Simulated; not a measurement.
# The band structure of 2H-MoSSe 3 layers, 2H (AA')

2H-MoSSe 3 layers, 2H (AA'); a = 3.214 Å in the plane. The plot shows bands calculated with the PBE functional (a plane-wave cutoff of 420 eV and 18 × 18 × 1 k-points). Zero is the top of the valence band.

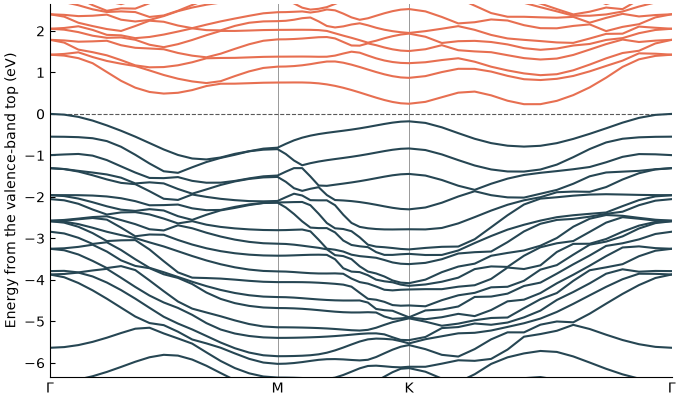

## Questions

1. Where on the path is the highest filled state?
2. Where is the bottom of the conduction band?
3. Is the gap on this path direct, and how large is it?

## Answers

1. At Γ.
2. Between K and Γ (about 44 % of the way from K). Another minimum, at K, lies only 11 meV higher.
3. Indirect, 0.23 eV; the smallest vertical gap is 0.42 eV.

PBE as a rule gives too small a gap, so the measured one is probably larger. The run leaves out spin–orbit coupling, which splits some of these bands by up to a few tenths of an eV.

Cost of the run (SCF, bands and DOS, PBE-D3(BJ), MoSeS, 9 atoms, k-mesh 18×18×1, cutoff 420 eV): 75 s of wall time on 4 threads of Arm Neoverse N1, shared host.
